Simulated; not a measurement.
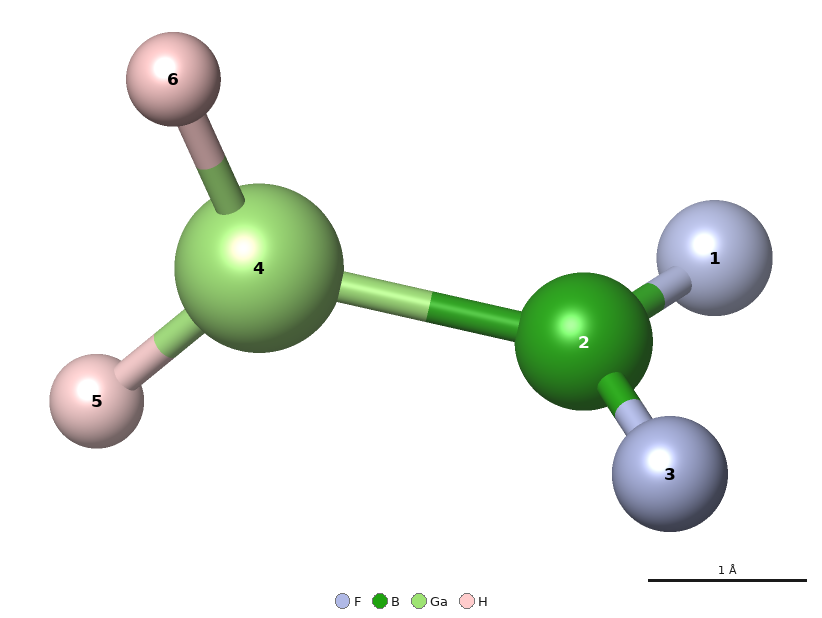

Numbered structure. The geometry was computed by an optimisation with PBE0-D4/def2-TZVP. No frequency run is at hand to confirm it as a minimum.

How are the neighbours of atom 4 arranged?

Answer. Ga4 has 3 neighbours (B2 at 2.11, H5 at 1.57, H6 at 1.57 Å); the arrangement is trigonal planar.

What is the geometry at B2?

Answer. B2 has 3 neighbours (F1 at 1.32, F3 at 1.32, Ga4 at 2.11 Å); the arrangement is trigonal planar.

Cost: the PBE0-D4/def2-TZVP relaxation behind this (6 atoms in its input) took 61 s (wall time) on 2 threads of Arm Neoverse V1. The host was shared, and the program was a development build.
